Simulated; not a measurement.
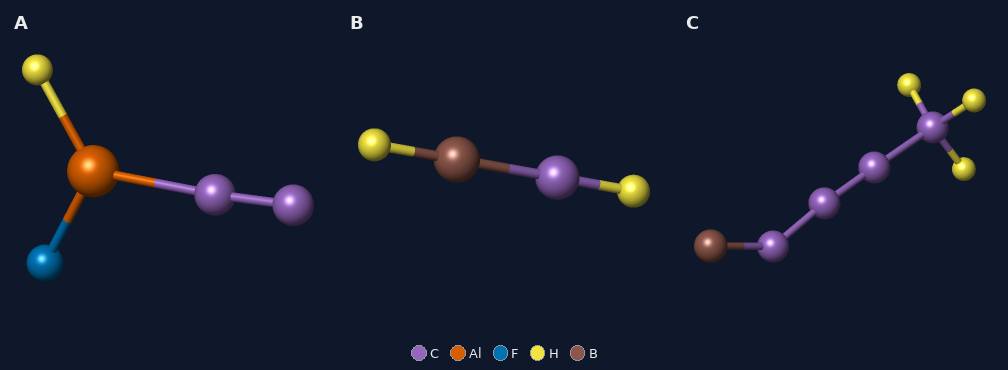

(Drawn from a calculation with the program.)

Which panel belongs to which SMILES?
(1) B#CC#CC
(2) [C]#[C][AlH][F]
(3) B=[CH+]

A is (2), B is (3), C is (1).

Run times: 3 timed runs behind this (inputs of 4 to 8 atoms) needed 23 s to 2.1 min of wall time each, on 2 threads of Arm Neoverse V1. The hosts were shared, and the program was a development build.
